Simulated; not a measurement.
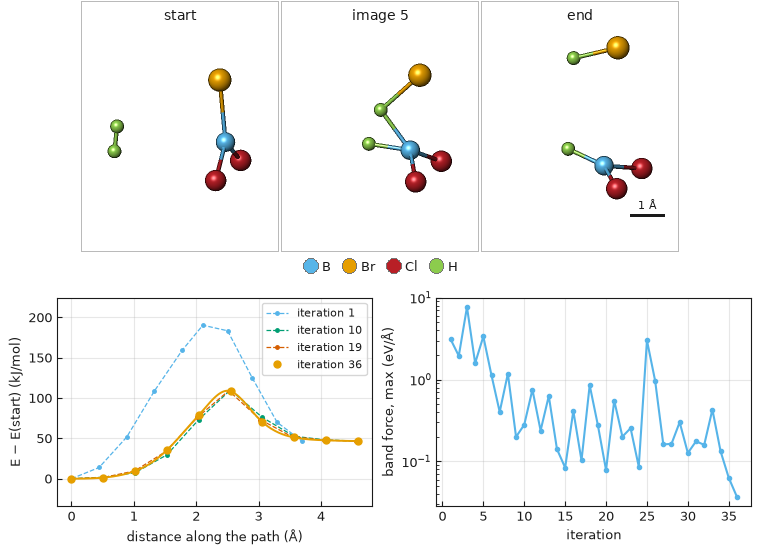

A search for the minimum-energy path of BH₂BrCl₂, made up of BBrCl2 and H₂ by the nudged elastic band. Images are numbered from 0 (start) to 9 (end). The plot follows the band through its iterations. Style: ball-and-stick. Shown at a tilt.

Theory: RKS PBE/def2-SVP. Run with 8 movable images; no climbing image; force threshold 0.05 eV/Å; iteration limit 60; starting path through a guess of the saddle point.

How did the profile develop, and is the result final?

Answer. The run is converged, with reservations. The band converged in 36 iterations. The largest component of the band force went from 3.1 to 0.037 eV/Å. No image climbed, so unless symmetry puts the highest image on the saddle point, the true maximum along this path can be higher. The first iteration put the highest image at 190.4 kJ/mol. Forward barrier 108.5 kJ/mol, backward barrier 61.8 kJ/mol, with image 5 at the top; the reaction energy is +46.7 kJ/mol.

Limits of the set-up: the start holds two separate molecules, 3.4 Å apart at their closest, whose relative position is a soft coordinate and is computed without a dispersion correction.

Cost: 6.4 min on 2 threads of Arm Neoverse V1 (shared host), peak memory 0.13 GiB.
